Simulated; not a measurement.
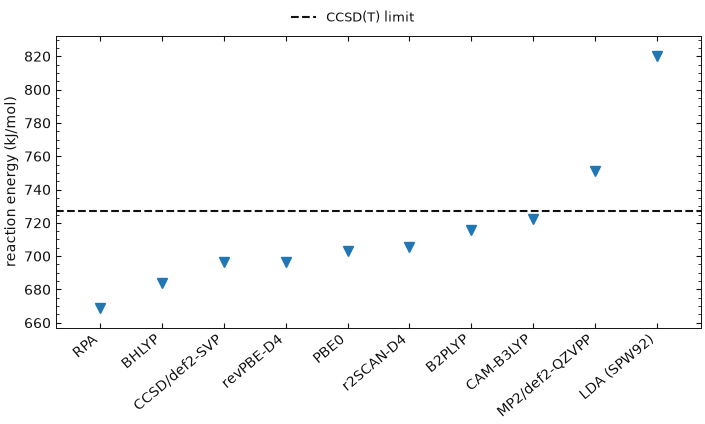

Electronic reaction energy of C₃H₈BF (CCB(C)F) → C₃H₈B (C[B]CC) [doublet] + F ([F]) [doublet] (SMILES in brackets) at several levels (functionals in def2-TZVPP unless a basis is named), isolated molecules at PBE0-D4 triple-zeta geometries, minima by their frequencies, no zero-point or thermal terms. The line is frozen-core CCSD(T) at the basis limit (MP2 extrapolated from triple and quadruple zeta, plus CCSD(T) less MP2 in a smaller set). RPA and B2PLYP hold a correlation term that converges slowly with the basis, so part of the distance to the limit is basis error. No dispersion term is added to BHLYP, PBE0, B2PLYP and CAM-B3LYP. The distance of CCSD/def2-SVP and MP2/def2-QZVPP to the limit includes basis error. The limit lies 14.8 kJ/mol from CCSD(T)/def2-TZVPP, so the line itself is uncertain by a part of that.

**Which level comes closest to the line (CCSD(T) limit), and which misses most?**

Closest CAM-B3LYP (722.0 kJ/mol), against 727.3 kJ/mol; farthest LDA (SPW92) (820.2 kJ/mol).

**Give the values.**

```
         level  kJ/mol  less CCSD(T) limit
           RPA   669.1               −58.2
         BHLYP   683.7               −43.6
 CCSD/def2-SVP   696.6               −30.7
     revPBE-D4   696.7               −30.6
          PBE0   702.9               −24.4
     r2SCAN-D4   705.4               −21.9
        B2PLYP   715.7               −11.6
     CAM-B3LYP   722.0                −5.3
MP2/def2-QZVPP   751.1                23.8
   LDA (SPW92)   820.2                92.9
 CCSD(T) limit   727.3                 0.0
```

Note: one conformer of each flexible molecule.
